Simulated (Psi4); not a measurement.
**Single-point calculation, with input and output: CH5NOSn**

System: CH5NOSn.
Method: TPSSh/def2-TZVP, RKS, core potentials def2 (Psi4 1.11).

The geometry comes from this level: PBE0-D4/def2-TZVP.

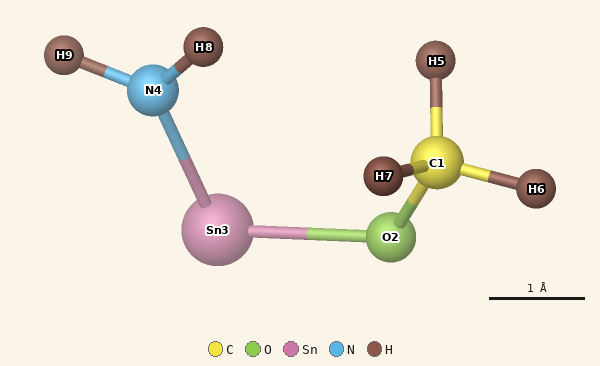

Fig. 1: The input geometry (ball-and-stick view, seen at a tilt; atoms are numbered from 1 in the order of the input). Sticks mark near contacts. Bond lengths as drawn: C–H 1.10 Å, C–O 1.40 Å, H–N 1.01 Å, N–Sn 2.02 Å and O–Sn 1.98 Å.

Input (input.dat)
```
memory 1.6 GB

molecule {
  0 1
  C      0.312100     1.250800    -0.463800
  O      1.272700     0.692500     0.383500
  Sn     1.184200    -1.094900     1.240500
  N     -0.602900    -1.616900     0.458400
  H      0.158200     0.654300    -1.374600
  H      0.643900     2.247000    -0.776000
  H     -0.664300     1.367900     0.028000
  H     -1.162300    -1.047400    -0.158300
  H     -1.053000    -2.499600     0.645100
  units angstrom
  symmetry c1
}

set basis def2-TZVP
set scf_type df
set scf_initial_accelerator none

energy_value, wavefunction = energy('tpssh', return_wfn=True)
print_variables()
```

Launch command:
```bash
psi4 input.dat output.dat -n 1
```

Output
```
Psi4 1.11 release

   => Loading Basis Set <=

    Name: DEF2-TZVP
    Role: ORBITAL
    Keyword: BASIS

    !!!  WARNING: ECP capability is in beta. Please check occupations closely.  !!!

         ---------------------------------------------------------
                                   SCF
                              RKS Reference
                        1 Threads,   1525 MiB Core
         ---------------------------------------------------------

  ==> Geometry <==

    Molecular point group: c1
    Full point group: C1

    Geometry (in Angstrom), charge = 0, multiplicity = 1:

       Center              X                  Y                   Z               Mass
    ------------   -----------------  -----------------  -----------------  -----------------
         C           -0.619699107945     2.012205789847    -1.386755383107    12.000000000000
         O            0.340900892055     1.453905789847    -0.539455383107    15.994914619570
         SN           0.252400892055    -0.333494210153     0.317544616893   119.902201630000
         N           -1.534699107945    -0.855494210153    -0.464555383107    14.003074004430
         H           -0.773599107945     1.415705789847    -2.297555383107     1.007825032230
         H           -0.287899107945     3.008405789847    -1.698955383107     1.007825032230
         H           -1.596099107945     2.129305789847    -0.894955383107     1.007825032230
         H           -2.094099107945    -0.285994210153    -1.081255383107     1.007825032230
         H           -1.984799107945    -1.738194210153    -0.277855383107     1.007825032230

  Running in c1 symmetry.

  Rotational constants: A =      0.23215  B =      0.10176  C =      0.07170 [cm^-1]
  Rotational constants: A =   6959.66938  B =   3050.67721  C =   2149.64398 [MHz]
  Nuclear repulsion =  196.137045423832916

  Charge       = 0
  Multiplicity = 1
  Electrons    = 48
  Nalpha       = 24
  Nbeta        = 24

  ==> Algorithm <==

  SCF Algorithm Type is DF.
  DIIS enabled.
  MOM disabled.
  Fractional occupation disabled.
  Guess Type is SAD.
  Energy threshold   = 1.00e-06
  Density threshold  = 1.00e-06
  Integral threshold = 1.00e-12

  ==> Primary Basis <==

  Basis Set: DEF2-TZVP
    Blend: DEF2-TZVP
    Number of shells: 69
    Number of basis functions: 173
    Number of Cartesian functions: 197
    Spherical Harmonics?: true
    Max angular momentum: 3

  Core potential: DEF2-TZVP
    Number of shells: 4
    Number of ECP primitives: 18
    Number of ECP core electrons: 28
    Max angular momentum: 3

  ==> DFT Potential <==

   => LibXC <=

    Version 7.1.2

   => Composite Functional: TPSSH <=

    TPSSh Hyb-GGA Exchange-Correlation Functional

    Deriv               =              1
    GGA                 =           TRUE
    Meta                =           TRUE

    Exchange Hybrid     =           TRUE
    MP2 Hybrid          =          FALSE

   => Exchange Functionals <=

    0.9000   Tao, Perdew, Staroverov & Scuseria

   => Exact (HF) Exchange <=

    0.1000               HF

   => Correlation Functionals <=

    1.0000   Tao, Perdew, Staroverov & Scuseria

   => LibXC Density Thresholds  <==

    XC_HYB_MGGA_XC_TPSSH:  1.00E-15

   => Molecular Quadrature <=

    Radial Scheme          =       TREUTLER
    Pruning Scheme         =           NONE
    Nuclear Scheme         =       TREUTLER

    Blocking Scheme        =         OCTREE
    BS radius alpha        =              1
    Pruning alpha          =              1
    Radial Points          =             75
    Spherical Points       =            302
    Total Points           =         194239
    Total Blocks           =           1495
    Max Points             =            256
    Max Functions          =            169
    Weights Tolerance      =       1.00E-15

   => Loading Basis Set <=

    Name: (DEF2-TZVP AUX)
    Role: JKFIT
    Keyword: DF_BASIS_SCF

  ==> Integral Setup <==

  DFHelper Memory: AOs need 0.127 GiB; user supplied 0.127 GiB.
  SCF_SUBTYPE=INCORE selected. In-core MEM_DF algorithm will be used.
  Using in-core AOs.

  ==> MemDFJK: Density-Fitted J/K Matrices <==

    J tasked:                   Yes
    K tasked:                   Yes
    wK tasked:                   No
    Memory [MiB]:               130
    Algorithm:                 Core
    Schwarz Cutoff:           1E-12
    Mask sparsity (%):       1.9780
    Fitting Condition:        1E-10

   => Auxiliary Basis Set <=

  Basis Set: (DEF2-TZVP AUX)
    Blend: DEF2-UNIVERSAL-JKFIT
    Number of shells: 151
    Number of basis functions: 537
    Number of Cartesian functions: 684
    Spherical Harmonics?: true
    Max angular momentum: 5

  Cached 50.0% of DFT collocation blocks in 0.922 [GiB].

  Minimum eigenvalue in the overlap matrix is 1.4775581757E-03.
  Reciprocal condition number of the overlap matrix is 1.9880715503E-04.
    Using symmetric orthogonalization.

  ==> Pre-Iterations <==

  SCF Guess: Superposition of Atomic Densities via on-the-fly atomic UHF (no occupation information).

 WARNING: Atomic UHF is not converging! Try casting from a smaller basis or call Rob at CCMST.
   -------------------------
    Irrep   Nso     Nmo
   -------------------------
     A        173     173
   -------------------------
    Total     173     173
   -------------------------

  ==> Iterations <==

                           Total Energy        Delta E     RMS |[F,P]|

   @DF-RKS iter SAD:  -383.67724802803997   -3.83677e+02   0.00000e+00
   @DF-RKS iter   1:  -384.62489415429258   -9.47646e-01   7.96868e-03 DIIS
   @DF-RKS iter   2:  -379.84222508559662    4.78267e+00   1.69055e-02 DIIS
   @DF-RKS iter   3:  -385.20622582655790   -5.36400e+00   4.21966e-03 DIIS
   @DF-RKS iter   4:  -385.37912137076250   -1.72896e-01   1.94118e-03 DIIS
   @DF-RKS iter   5:  -385.39256371880538   -1.34423e-02   1.50936e-03 DIIS
   @DF-RKS iter   6:  -385.42381339743753   -3.12497e-02   2.48926e-04 DIIS
   @DF-RKS iter   7:  -385.42454396073742   -7.30563e-04   1.03358e-04 DIIS
   @DF-RKS iter   8:  -385.42466794383398   -1.23983e-04   1.80109e-05 DIIS
   @DF-RKS iter   9:  -385.42467186241362   -3.91858e-06   6.19140e-06 DIIS
   @DF-RKS iter  10:  -385.42467234332099   -4.80907e-07   1.24644e-06 DIIS
   @DF-RKS iter  11:  -385.42467236422829   -2.09073e-08   2.09812e-07 DIIS
  Energy and wave function converged.

  ==> Post-Iterations <==

   Electrons on quadrature grid:
      Ntotal   =   47.9999379757 ; deviation = -6.202e-05

    Orbital Energies [Eh]
    ---------------------

    Doubly Occupied:

       1A    -19.023374     2A    -14.226497     3A    -10.142602
       4A     -5.005837     5A     -3.364260     6A     -3.358260
       7A     -3.354047     8A     -0.990004     9A     -0.971322
      10A     -0.967547    11A     -0.963835    12A     -0.959511
      13A     -0.924204    14A     -0.799734    15A     -0.636713
      16A     -0.473462    17A     -0.458189    18A     -0.412753
      19A     -0.401876    20A     -0.391600    21A     -0.265737
      22A     -0.255669    23A     -0.242538    24A     -0.236654

    Virtual:

      25A     -0.068203    26A     -0.013134    27A      0.012540
      28A      0.064348    29A      0.073579    30A      0.105756
      31A      0.109572    32A      0.125406    33A      0.127679
      34A      0.132498    35A      0.153600    36A      0.162510
      37A      0.217037    38A      0.219276    39A      0.233891
      40A      0.240902    41A      0.252926    42A      0.267810
      43A      0.317646    44A      0.329936    45A      0.354261
      46A      0.394511    47A      0.404320    48A      0.444932
      49A      0.456834    50A      0.460352    51A      0.490150
      52A      0.510412    53A      0.535750    54A      0.545098
      55A      0.567902    56A      0.606860    57A      0.620611
      58A      0.633502    59A      0.653990    60A      0.706782
      61A      0.717442    62A      0.740791    63A      0.746338
      64A      0.762789    65A      0.764893    66A      0.818205
      67A      0.852869    68A      0.927079    69A      0.956400
      70A      0.989804    71A      1.007595    72A      1.018504
      73A      1.035776    74A      1.051840    75A      1.093162
      76A      1.098047    77A      1.121985    78A      1.124261
      79A      1.134126    80A      1.210481    81A      1.289077
      82A      1.370673    83A      1.390416    84A      1.454913
      85A      1.475549    86A      1.551155    87A      1.559771
      88A      1.617389    89A      1.620047    90A      1.671914
      91A      1.728304    92A      1.763111    93A      1.800337
      94A      1.889205    95A      1.905805    96A      1.930927
      97A      1.965739    98A      2.042429    99A      2.067672
     100A      2.080032   101A      2.136477   102A      2.186267
     103A      2.191745   104A      2.296178   105A      2.304041
     106A      2.307769   107A      2.323053   108A      2.328319
     109A      2.336648   110A      2.374156   111A      2.393790
     112A      2.431753   113A      2.452698   114A      2.453778
     115A      2.509804   116A      2.570478   117A      2.573197
     118A      2.598590   119A      2.661550   120A      2.686945
     121A      2.760471   122A      2.817970   123A      2.833564
     124A      2.891789   125A      3.044326   126A      3.063968
     127A      3.088105   128A      3.217127   129A      3.271265
     130A      3.315945   131A      3.331187   132A      3.456823
     133A      3.457961   134A      3.475543   135A      3.572019
     136A      3.600860   137A      3.665096   138A      3.989162
     139A      4.183667   140A      4.224134   141A      4.295826
     142A      4.309932   143A      4.337939   144A      4.436102
     145A      4.454364   146A      4.525674   147A      4.622129
     148A      4.715836   149A      4.784397   150A      4.958886
     151A      5.077138   152A      5.228336   153A      5.250169
     154A      5.408683   155A      5.429523   156A      5.484690
     157A      5.806461   158A      5.824229   159A      5.910910
     160A      6.012760   161A      6.468736   162A      6.560049
     163A      6.768535   164A      6.974514   165A      7.054152
     166A     22.431952   167A     31.692135   168A     36.227157
     169A     36.754830   170A     36.999567   171A     37.098237
     172A     43.820515   173A    113.565158

    Final Occupation by Irrep:
              A
    DOCC [    24 ]
    NA   [    24 ]
    NB   [    24 ]

  @DF-RKS Final Energy:  -385.42467236422829

   => Energetics <=

    Nuclear Repulsion Energy =            196.1370454238329160
    One-Electron Energy =               -1000.2278173836307360
    Two-Electron Energy =                 455.6268870738730925
    DFT Exchange-Correlation Energy =     -36.9607874783035513
    Empirical Dispersion Energy =           0.0000000000000000
    VV10 Nonlocal Energy =                  0.0000000000000000
    Total Energy =                       -385.4246723642282859

Computation Completed

Properties will be evaluated at   0.000000,   0.000000,   0.000000 [a0]

Properties computed using the SCF density matrix

 Multipole Moments:

 ------------------------------------------------------------------------------------
     Multipole            Electronic (a.u.)      Nuclear  (a.u.)        Total (a.u.)
 ------------------------------------------------------------------------------------

 L = 1.  Multiply by 2.5417464519 to convert [e a0] to [Debye]
 Dipole X            :         23.8839836          -24.4106453           -0.5266616
 Dipole Y            :        -28.6879921           28.1727512           -0.5152409
 Dipole Z            :         28.5888582          -28.6343744           -0.0455162
 Magnitude           :                                                    0.7381852

 ------------------------------------------------------------------------------------

	total time  =         37 seconds =       0.62 minutes

  Variable Map:
  ----------------------------------------------------------------------------
  "CURRENT ENERGY"              =>    -385.424672364228
  "CURRENT REFERENCE ENERGY"    =>    -385.424672364228
  "DD SOLVATION ENERGY"         =>       0.000000000000
  "DFT FUNCTIONAL TOTAL ENERGY" =>    -385.424672364228
  "DFT TOTAL ENERGY"            =>    -385.424672364228
  "DFT VV10 ENERGY"             =>       0.000000000000
  "DFT XC ENERGY"               =>     -36.960787478304
  "GRID ELECTRONS ALPHA"        =>      23.999968987849
  "GRID ELECTRONS BETA"         =>      23.999968987849
  "GRID ELECTRONS TOTAL"        =>      47.999937975697
  "NUCLEAR REPULSION ENERGY"    =>     196.137045423833
  "ONE-ELECTRON ENERGY"         =>   -1000.227817383631
  "PCM POLARIZATION ENERGY"     =>       0.000000000000
  "PE ENERGY"                   =>       0.000000000000
  "SCF ITERATION ENERGY"        =>    -385.424672364228
  "SCF ITERATIONS"              =>      11.000000000000
  "SCF TOTAL ENERGY"            =>    -385.424672364228
  "TWO-ELECTRON ENERGY"         =>     455.626887073873
  "XC GRID RADIAL POINTS"       =>      75.000000000000
  "XC GRID SPHERICAL POINTS"    =>     302.000000000000
  "XC GRID TOTAL POINTS"        =>  194239.000000000000

  Array Variable Map:
  ----------------------------------------------------------------------------
  "CURRENT DIPOLE"              =>      -0.526661641951 ... -0.045516213771 1 by 3
  "SCF DIPOLE"                  =>      -0.526661641951 ... -0.045516213771 1 by 3
  "SCF TOTAL ENERGIES"          =>    -383.677248028040 ... -385.424672364228 1 by 12

    Psi4 run time: 0:00:36.90
```

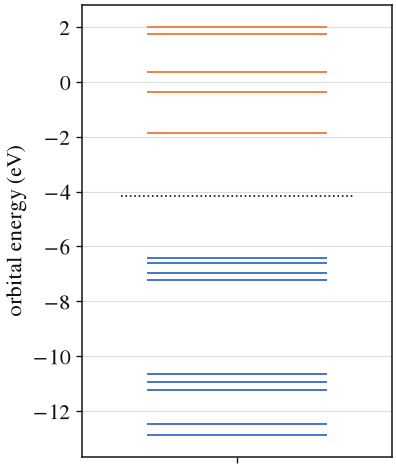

Fig. 2: Orbital energies near the frontier; the dotted line parts filled from empty levels, and levels within 0.02 eV of each other stand side by side. Highest filled −6.44 eV, lowest empty −1.86 eV, 4.58 eV apart.

Results in brief

| quantity | value |
| --- | --- |
| outcome | converged |
| total energy | −385.424672 hartree |
| basis functions | 173 |
| HOMO | −6.44 eV |
| LUMO | −1.86 eV |
| dipole moment | 1.88 D |
| hardware | 1 thread of AMD EPYC (Zen 3), 24 GiB of memory available, shared host |
| wall time | 38 s |
| peak memory | 1.3 GiB |
